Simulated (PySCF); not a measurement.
**Run report: Be2Se2, excited-state calculation**

System: Be2Se2.
Method: TDDFT wB97X-D/6-311+G(2d,p) Se:def2-SVP, vertical, gas phase, core orbitals frozen in the response (PySCF 2.14.0).

The geometry comes from this level: PBE0-D3(BJ)/def2-SVP.

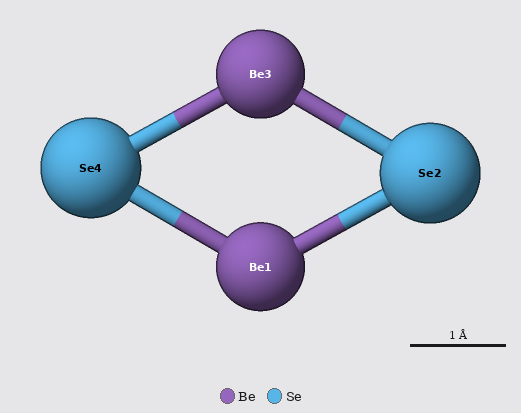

Figure 1. The structure (ball-and-stick view, seen on its broad side; atoms are numbered from 1 in the order of the input). Sticks mark near contacts.

**The input**
```
{"job": {"kind": "uv", "xc": "wB97X-D", "basis": {"default": "6-311+G(2d,p)", "Se": "def2-SVP"}, "nstates": 10, "ntriplets": 2, "tda": false}, "charge": 0, "multiplicity": 1}
Be     0.157817    -0.900302     0.455177
Se     0.375052    -0.741783    -1.596819
Be    -0.157831     0.901043    -0.455416
Se    -0.374879     0.741228     1.597222
```

The first line tells a small driver script what to run in PySCF; the rest is the geometry in Å.

Run on 1 CPU thread, shared host.

Launch command:
```bash
OMP_NUM_THREADS=1 python <driver script> task.json out
```

**The program's output**
```
coarse grid: 24832 points
cycle   1  E = -4832.2048559045  dE = -1.003e+00  |g| = 3.281e-01  |ddm| = 2.968e+00
cycle   2  E = -4832.2440921459  dE = -3.924e-02  |g| = 2.328e-01  |ddm| = 8.219e-01
cycle   3  E = -4832.2628218198  dE = -1.873e-02  |g| = 5.493e-02  |ddm| = 4.103e-01
cycle   4  E = -4832.2640725175  dE = -1.251e-03  |g| = 1.853e-02  |ddm| = 6.913e-02
cycle   5  E = -4832.2642803732  dE = -2.079e-04  |g| = 4.169e-03  |ddm| = 4.059e-02
cycle   6  E = -4832.2642930172  dE = -1.264e-05  |g| = 1.290e-03  |ddm| = 1.588e-02
cycle   7  E = -4832.2642941711  dE = -1.154e-06  |g| = 2.549e-04  |ddm| = 5.022e-03
final grid: 48208 points
cycle   8  E = -4832.2638060129  dE = -5.430e-07  |g| = 2.829e-04  |ddm| = 3.300e-03
cycle   9  E = -4832.2638060341  dE = -2.115e-08  |g| = 1.777e-04  |ddm| = 4.985e-04
cycle  10  E = -4832.2638060411  dE = -7.030e-09  |g| = 2.849e-05  |ddm| = 2.660e-04
cycle  11  E = -4832.2638060420  dE = -9.077e-10  |g| = 1.123e-05  |ddm| = 1.112e-04
```

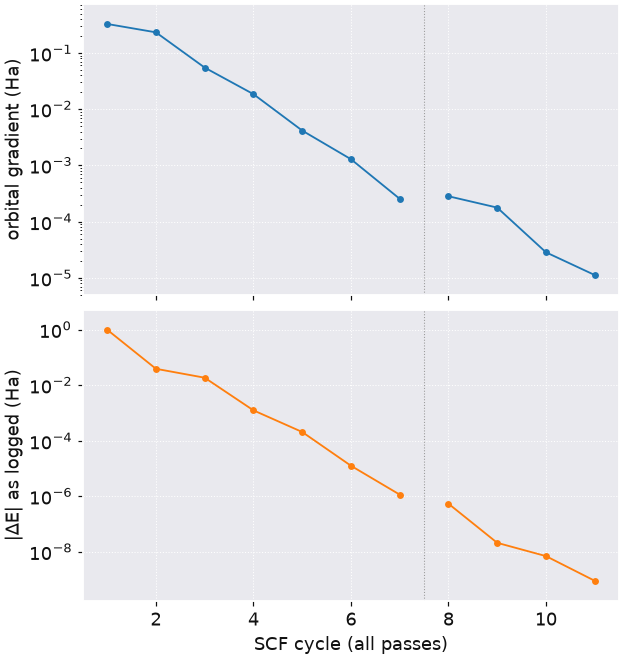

Figure 2. Convergence of the self-consistent field: orbital gradient and size of the energy change against the SCF cycle. The dotted line marks the change from a coarse to the final integration grid. The first 7 cycles use a coarse grid, the final grid takes over at cycle 8, and the field converges after 11 cycles in all.

```
converged SCF energy = -4832.2638060420

Static polarisability (au): isotropic 77.367, principal 58.395 78.461 95.245

Singlet excitations
state   eV       nm        f      main configurations
  1   2.6354    470.5   0.00000   H->L 0.98
  2   4.0580    305.5   0.03668   H-2->L 0.97
  3   4.0977    302.6   0.00015   H-1->L 0.97
  4   4.3325    286.2   0.00000   H-3->L 0.96
  5   4.4048    281.5   0.00000   H->L+1 0.82, H->L+3 0.17
  6   5.2205    237.5   0.00000   H->L+2 0.82, H->L+10 0.16
  7   5.2425    236.5   0.23054   H-4->L 0.91
  8   5.5809    222.2   0.06716   H->L+7 0.49, H->L+5 0.22, H-3->L+1 0.21
  9   5.8129    213.3   0.00000   H-2->L+1 0.80, H-2->L+3 0.17
 10   5.9366    208.8   0.00000   H-1->L+1 0.82, H-1->L+3 0.16

Triplet excitations (Tamm-Dancoff, eV): 2.5951 3.9264
```

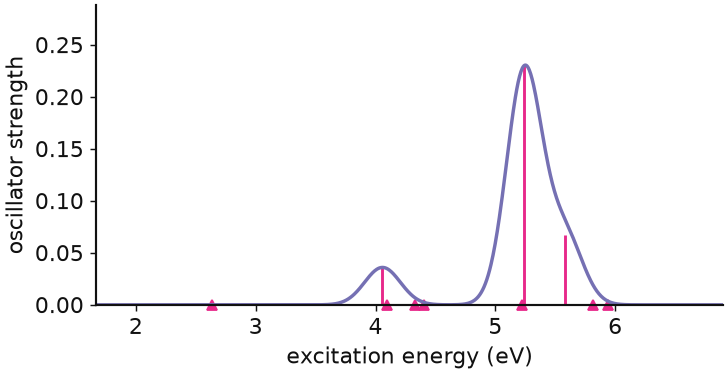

Figure 3. Computed excitations as sticks (degenerate states added up, dark ones marked on the axis), with a Gaussian envelope of 0.35 eV full width at half maximum, scaled to the tallest. Of the 10 states the lowest lies at 2.64 eV (f = 0.000); the strongest line is at 5.24 eV, or 236 nm (f = 0.231).

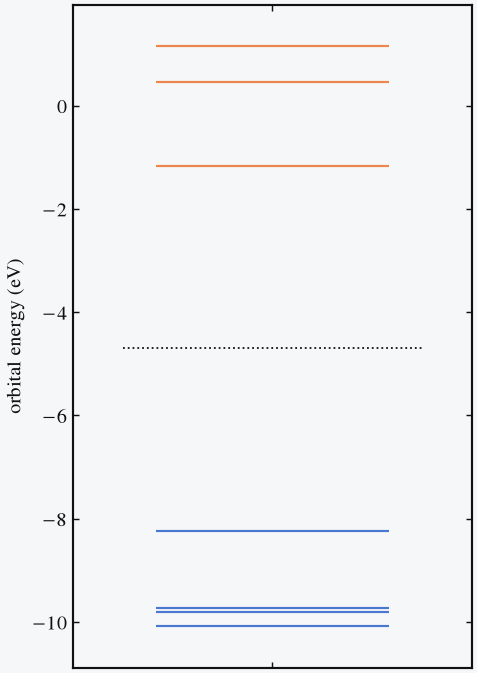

Figure 4. Orbital energies near the frontier; the dotted line parts filled from empty levels, and levels within 0.02 eV of each other stand side by side. Highest filled −8.23 eV, lowest empty −1.17 eV, 7.06 eV apart.

**Summary**

```tsv
quantity	value
outcome	converged
total energy	−4832.263806 hartree
HOMO	−8.23 eV
LUMO	−1.17 eV
dipole moment	0.00 D
mean polarisability	77.37 a.u.
lowest singlet excitation	2.64 eV
wall time	15 s
peak memory	0.5 GiB
```

**Remarks**

Spin–orbit coupling is left out, which matters for the heavy atoms.

Hardware: one thread of Arm Neoverse N1. The machine was shared with other jobs.
